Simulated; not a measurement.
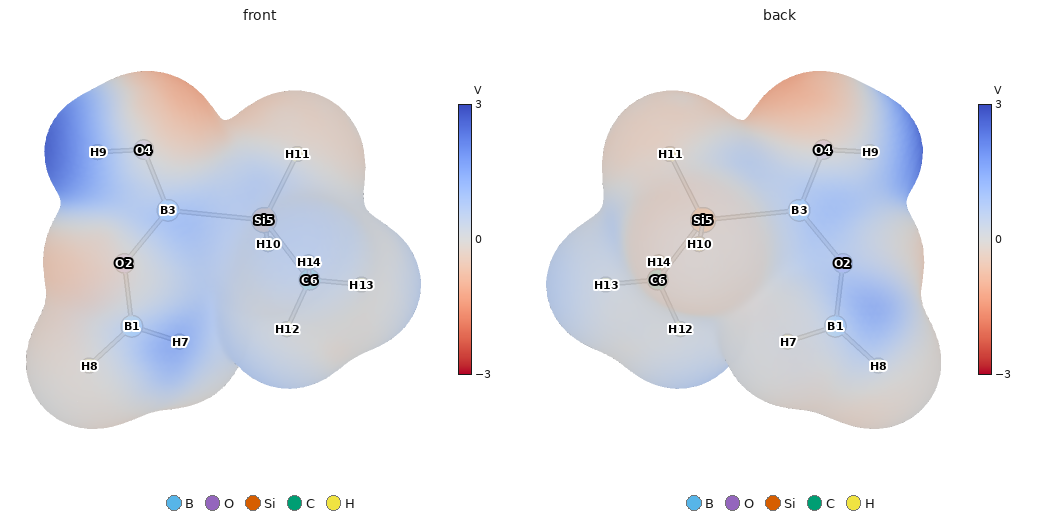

Figure 1: CH8B2O2Si. The electrostatic potential painted on the density surface at 0.002 e/bohr³, seen from the front and from behind; red is negative and blue positive.

These are results of RKS revPBE-D4/def2-SVP, not measurements.

The calculation's input:

```
crystal:
  periodic: [false, false, false]
  atoms:
    - { symbol: B, position_ang: [-2.0821, 0.005, 0.8023] }
    - { symbol: O, position_ang: [-1.2126, 1.1427, 0.4834] }
    - { symbol: B, position_ang: [-0.562, 0.7658, -0.7702] }
    - { symbol: O, position_ang: [-1.0113, 1.1762, -2.0506] }
    - { symbol: Si, position_ang: [1.1955, -0.1468, -0.7128] }
    - { symbol: C, position_ang: [1.6837, -0.4378, 1.0775] }
    - { symbol: H, position_ang: [-1.7551, -0.8398, 1.4875] }
    - { symbol: H, position_ang: [-3.2058, 0.1013, 0.3892] }
    - { symbol: H, position_ang: [-1.6496, 0.42, -2.2819] }
    - { symbol: H, position_ang: [1.0983, -1.4197, -1.3855] }
    - { symbol: H, position_ang: [2.1989, 0.7061, -1.3186] }
    - { symbol: H, position_ang: [0.9498, -1.1016, 1.578] }
    - { symbol: H, position_ang: [2.6267, -0.9232, 1.0889] }
    - { symbol: H, position_ang: [1.7126, 0.5226, 1.6416] }
basis:
  gaussian: { orbitals: def2-SVP }
hamiltonian:
  xc: revpbe
  dispersion: d4
relax:
  f_tol: 0.02
  max_steps: 50
output:
  orbitals: {}
```

Run with:

```sh
dft run input.yaml --threads 2 --pin off --max-ram 3072MiB --backend cpu --events-out ev --progress --plain --runs-dir out
```

The fields are those of the relaxed geometry.

Describe the electrostatic potential map.

Answer. The most negative region (about −1.1 V) lies over O4, the most positive (about +2.4 V) over H9. O4 is a likely acceptor of a hydrogen bond.

Run time: the revPBE-D4/def2-SVP relaxation behind this (14 atoms in its input) needed 51 s of wall time on 2 threads of Intel Xeon Platinum 8488C (Sapphire Rapids), with a peak memory of 0.19 GiB. The host was shared, so the time is rough. The program was a development build.
